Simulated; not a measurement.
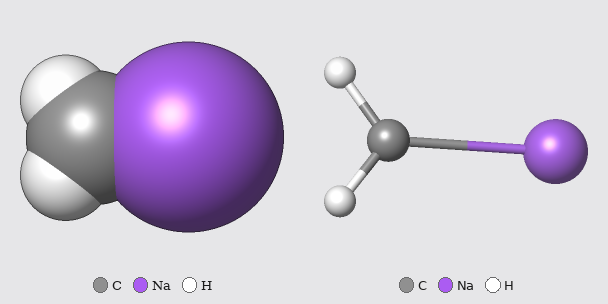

Two views of one molecule.

The species is neutral and a spin doublet.

> Count the atoms of each element.

CH₂Na, 4 atoms: 1 carbon, 2 hydrogen and 1 sodium.

> What is the point group of this geometry?

C2v.

> Count the bonded pairs by element.

2 C–H, 1 C–Na. Sticks follow a distance rule.

More results for the same structure follow; atom numbers are the same in all pictures, views and colours differ. The computed structure is the end point of a PBE0-D4/def2-TZVP optimisation. No frequency run is at hand to confirm it as a minimum.

## Electronic properties

No frequency run is at hand to confirm it as a minimum. Properties computed with UHF-CCSD(T), frozen core/def2-TZVPP.

What does the calculation give?

- ⟨S²⟩ of the determinant: 0.770
- T1 diagnostic: 0.012

## Charges

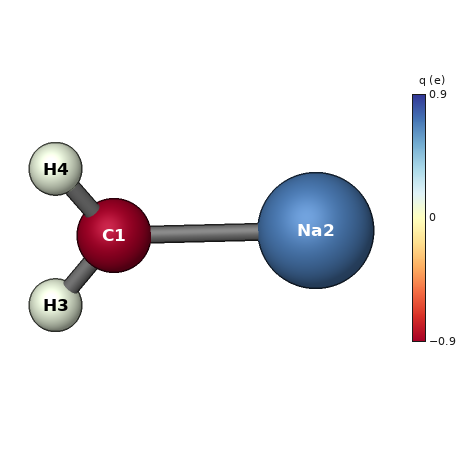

Atoms are coloured by their Mulliken charges. No frequency run is at hand to confirm it as a minimum. Level of theory: UKS PBE0-D4/def2-TZVP.

Give the Mulliken charges atom by atom.

```
atom  value (e)
  C1      −0.90
 Na2       0.69
  H3       0.10
  H4       0.10
```

## Dipole moment

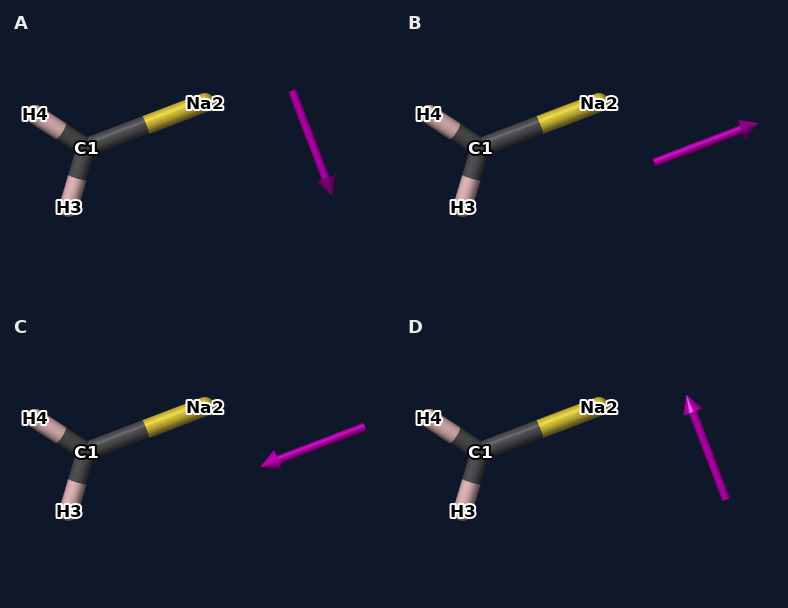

The same molecule four times, each with an arrow. No frequency run is at hand to confirm it as a minimum. Level of theory: UKS PBE0-D4/def2-TZVP.

> Which arrow points along the dipole moment, from the negative to the positive end?

B. The dipole moment is 6.27 D; it points from the side of H3, H4 to the side of Na2 (the outermost atoms at the two ends).

Mulliken values depend strongly on the basis set and can even reverse the polarity of a bond.

Wall-clock times with 4 atoms in the input: PBE0-D4/def2-TZVP, 10 s; CCSD(T)/def2-TZVPP, 13 s. They ran on 2 threads of Arm Neoverse N1. Launch command: `dft run in.yaml --threads 2 --pin off --events-out ev --progress --plain --max-ram 4352MiB`. The times give a sense of scale, and aren't a controlled comparison. The hosts were shared with other jobs. The program was a development build.
